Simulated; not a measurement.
# Run report: Sn$_{3}$PbO$_{4}$, phonon calculation

System: Sn$_{3}$PbO$_{4}$ (P4mm, 8 atoms in the cell).
Method: DFT PBE, scalar-relativistic, plane waves, PAW.

The structure was made by a generator, so it may or may not be a known phase. The run did not end well. Figures and captions count atoms from 1; the log counts them from 0 in places.

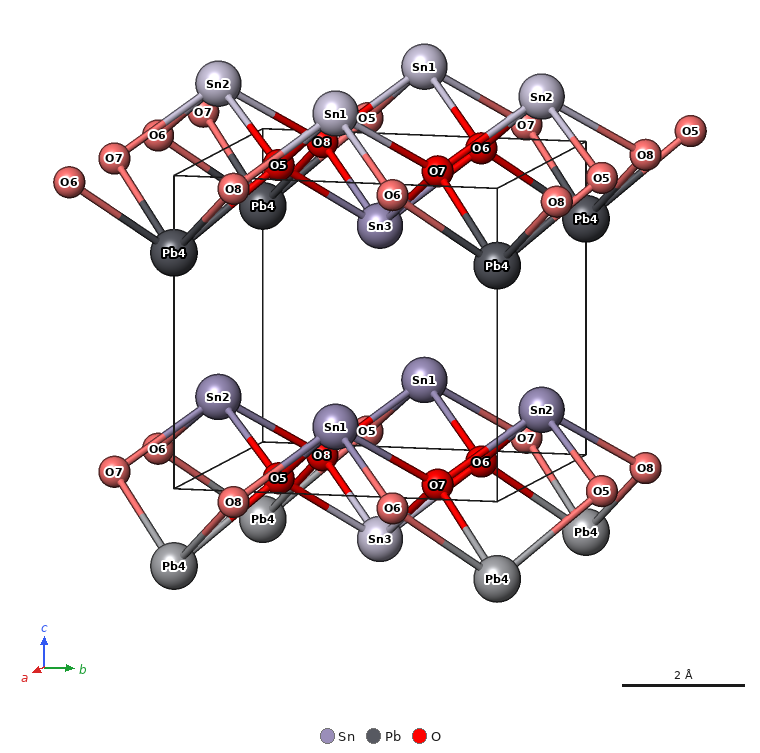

Fig. 1: The structure (ball-and-stick view of the cell of the calculation, seen slightly off an axis; neighbours outside the cell are drawn fainter; atoms are numbered from 1 in the order of the input). Near neighbours in the crystal (not all of them lie inside the picture): Sn has 4 O at 2.24 to 2.25 Å; Pb has 4 O at 2.38 Å; O has 1 Pb at 2.38 Å and 3 Sn at 2.24 to 2.25 Å.

## Input file
```yaml
crystal:
  lattice:
    - [5.5230389823, 0.0, 0.0]
    - [0.0, 5.5230389823, 0.0]
    - [0.0, 0.0, 5.2165353913]
  atoms:
    - { symbol: Sn, position: [0.0, 0.5, 0.2184935645] }
    - { symbol: Sn, position: [0.5, 0.0, 0.2184935645] }
    - { symbol: Sn, position: [0.5, 0.5, 0.7856842849] }
    - { symbol: Pb, position: [0.0, 0.0, 0.7534612763] }
    - { symbol: O, position: [0.7459549298, 0.2540450702, 0.0059668274] }
    - { symbol: O, position: [0.2540450702, 0.7459549298, 0.0059668274] }
    - { symbol: O, position: [0.7459549298, 0.7459549298, 0.0059668274] }
    - { symbol: O, position: [0.2540450702, 0.2540450702, 0.0059668274] }
basis:
  ecutwfc: 420
kpoints:
  mp_grid: { grid: [6, 6, 6] }
hamiltonian:
  xc: pbe
scf:
  occupations: { method: fixed }
output:
  eigenvalues: true
phonons:
  method: dfpt
  dielectric: true
  rigid_motions: translations
  eigenvectors: true
```

Run as:
```bash
dft run input.yaml --threads 1 --pin off --max-ram 2560MiB --backend cpu --events-out ev --progress --plain --runs-dir out
```

## Output
```
Engine: dft, aarch64-unknown-linux-gnu
Pseudopotentials: kind: paw
Pseudopotential: Sn, paw, valence charge 14, recommended cutoff 420 eV (normal), Sn.paw
Pseudopotential: Pb, paw, valence charge 14, recommended cutoff 420 eV (normal), Pb.paw
Pseudopotential: O, paw, valence charge 6, recommended cutoff 420 eV (normal), O.paw
Functional definition: PBE
  parameter kappa = 0.804
  parameter beta = 0.06672455060314922
  exchange = pbe_x(kappa = kappa, mu = beta*pi^2/3)
  correlation = pbe_c(beta = beta)
Crystal: 8 atoms, lattice volume = 159.125 Å³
Basis set: ecut = 420 eV, 3117 PW (Γ), exchange–correlation on 80×80×72 points (8 copies of the dense FFT grid, shifted against one another)
Bands: 48, of which v1, the nominal top of the filled ones, is band 40 counted from 1 (39 counted from 0)
Symmetry: 8 space group operations
k-points: 112 of 216 (irreducible under 1 space group operation, time reversal used)
Non-local potential: Sn, projectors of the file, l = 0: 2, l = 1: 2, l = 2: 2, l = 3: 2
Non-local potential: Pb, projectors of the file, l = 0: 2, l = 1: 2, l = 2: 2, l = 3: 2
Non-local potential: O, projectors of the file, l = 0: 2, l = 1: 2, l = 2: 1
PAW form: soft (Blöchl's): semilocal exchange-correlation on the pseudo side does not see the compensation charge
PAW one-centre angular grid: Sn, 590 points (default); XC on 64 Gauss nodes
PAW one-centre angular grid: Pb, 590 points (default); XC on 64 Gauss nodes
PAW one-centre angular grid: O, 110 points (default); XC on 64 Gauss nodes
Initial density: superposition of atomic densities (neutral atoms: chi_scale 0, normalization atom), corrected by the library's trained network
Initial wavefunctions: pseudopotential atomic-orbital guess
Functional: x = pbe(κ = 0.804, μ = 0.2195149727645171), c = pbe(β = 0.06672455060314922)
SCF iter   1: F=—  HF=-32248.759418 eV  |F-HF|=—  |Δ(HF+E_count)|=         —  Δρ=1.71e-3  dr2=1.07e-2  ethr=1.77e-3  ⟨swp⟩=5.1  Hψ=18447  notcnv=0  defer=614
preconditioner: auto → Resta (q_TF=auto, 2.433 Å⁻¹)  ε∞=3.4  [insulator: Δε(μ)=0.769 eV  Ē_g=17.171 eV  n_scr=32 (ndim 8)  ℏωp=26.3 eV  f_vac=0.045  ε∞_Penn≈3.4]
SCF iter   2: F=—  HF=-32248.759037 eV  |F-HF|=—  |Δ(HF+E_count)|=   3.82e-4  Δρ=9.90e-4  dr2=3.05e-3  ethr=1.34e-5  ⟨swp⟩=2.7  Hψ=8970  notcnv=0  defer=667
SCF iter   3: F=—  HF=-32248.759234 eV  |F-HF|=—  |Δ(HF+E_count)|=   1.97e-4  Δρ=6.37e-4  dr2=6.44e-4  ethr=3.82e-6  ⟨swp⟩=2.1  Hψ=7043  notcnv=0  defer=666
SCF iter   4: F=—  HF=-32248.759187 eV  |F-HF|=—  |Δ(HF+E_count)|=   4.66e-5  Δρ=2.20e-4  dr2=9.15e-5  ethr=8.05e-7  ⟨swp⟩=2.0  Hψ=7229  notcnv=0  defer=665
SCF iter   5: F=—  HF=-32248.759198 eV  |F-HF|=—  |Δ(HF+E_count)|=   1.10e-5  Δρ=5.31e-5  dr2=6.85e-6  ethr=1.14e-7  ⟨swp⟩=2.0  Hψ=6635  notcnv=0  defer=456
SCF iter   6: F=—  HF=-32248.759195 eV  |F-HF|=—  |Δ(HF+E_count)|=   3.09e-6  Δρ=1.49e-5  dr2=4.59e-7  ethr=8.56e-9  ⟨swp⟩=2.0  Hψ=8369  notcnv=0  defer=406
SCF iter   7: F=—  HF=-32248.759196 eV  |F-HF|=—  |Δ(HF+E_count)|=   4.98e-7  Δρ=3.61e-6  dr2=2.95e-8  ethr=5.73e-10  ⟨swp⟩=2.0  Hψ=8369  notcnv=0  defer=406
SCF iter   8: F=—  HF=-32248.759196 eV  |F-HF|=—  |Δ(HF+E_count)|=   4.22e-8  Δρ=9.96e-7  dr2=2.32e-9  ethr=3.69e-11  ⟨swp⟩=2.8  Hψ=8967  notcnv=0  defer=406
SCF iter   9: F=—  HF=-32248.759196 eV  |F-HF|=—  |Δ(HF+E_count)|=   2.77e-9  Δρ=2.94e-7  dr2=1.81e-10  ethr=2.90e-12  ⟨swp⟩=2.9  Hψ=9286  notcnv=0  defer=406
SCF iter  10: F=-32248.759196 eV  HF=-32248.759196 eV  |F-HF|=1.46e-11  |Δ(HF+E_count)|=  1.86e-10  Δρ=8.66e-8  dr2=1.50e-11  ethr=1.00e-12  ⟨swp⟩=14.6  Hψ=36437  notcnv=0
SCF 1 converged in 10 iterations: F = -32248.759196 eV  dr2 = 1.50e-11
  greatest PAW one-centre occupation: 0.993 electrons in one spin orbital (limit 2), on the Sn atom at site 0 (counted from 0), in its partial waves of l = 2
```

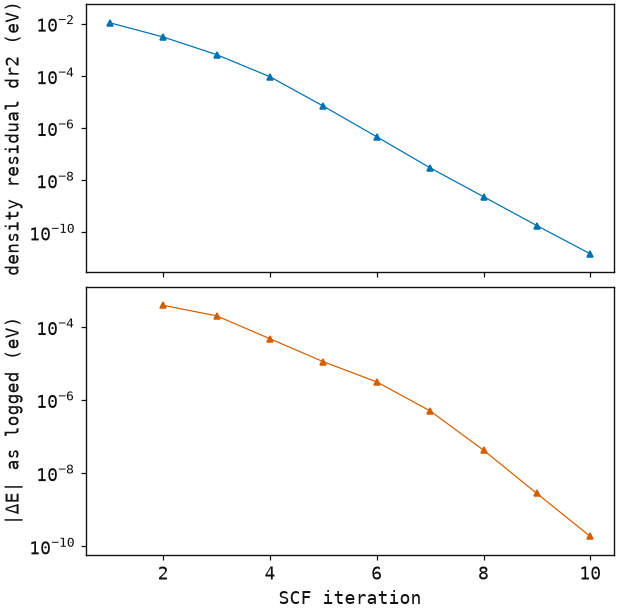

Fig. 2: Convergence of the self-consistent field: density residual dr2 and size of the energy change against the SCF iteration. The run ended after 10 iterations.

```
DFPT response loops at Γ: preconditioner auto → Resta (q_TF=auto, 2.433 Å⁻¹)  ε∞=9.0 (no band partly filled); β = 1.00, the filter's whole step (`scf.mixing.beta` (0.50) is not read by the response loops at its default; to damp them type it under 1.00, their step now; it binds the ground state too); Broyden in place of MSR1
the response loops of the zone centre start from zero, take more passes and end by a threshold: the memory limit or budget leaves too little room for the subspace of the ground state's own states beside the solves, or none could be made (phonons.method)
```

## What the run reported

| quantity | value |
| --- | --- |
| outcome | stopped at the time limit |
| space group (tolerance 0.01 Å) | P4mm (99) |
| hardware | 1 thread of Arm Neoverse V2, 24 GiB of memory available, shared host |
| wall time | 33 min |
| peak memory | 1.8 GiB |

## Diagnosis

The run was cut off by its time limit, so the output is incomplete.
